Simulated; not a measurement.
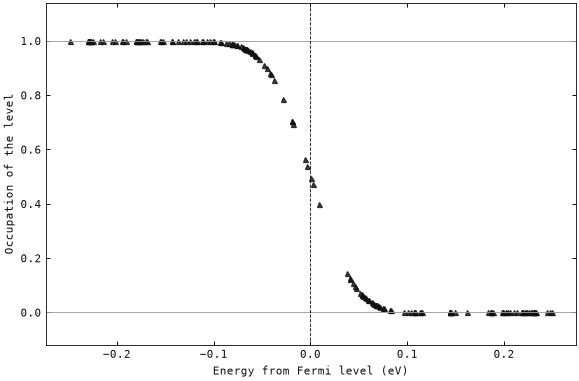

Occupations of the one-electron levels of the k mesh against their energy, from a run on DySb, space group Pm-3m, 2 atoms in the cell, with the program.

Q: Which smearing scheme was used (Fermi-Dirac, Gaussian, Methfessel-Paxton or cold), and about what width?

A: Gaussian smearing with a width of 0.05 eV. The occupations stay between 0 and 1 and die off fast, as an error function; the slope at the Fermi level is 1/(√π × width).

Timing: the run behind this (2 atoms in its input) took 73 s of wall time on 2 threads of Arm Neoverse V1, with a peak memory of 0.56 GiB. The host was shared, so the time is rough. The program was a development build.
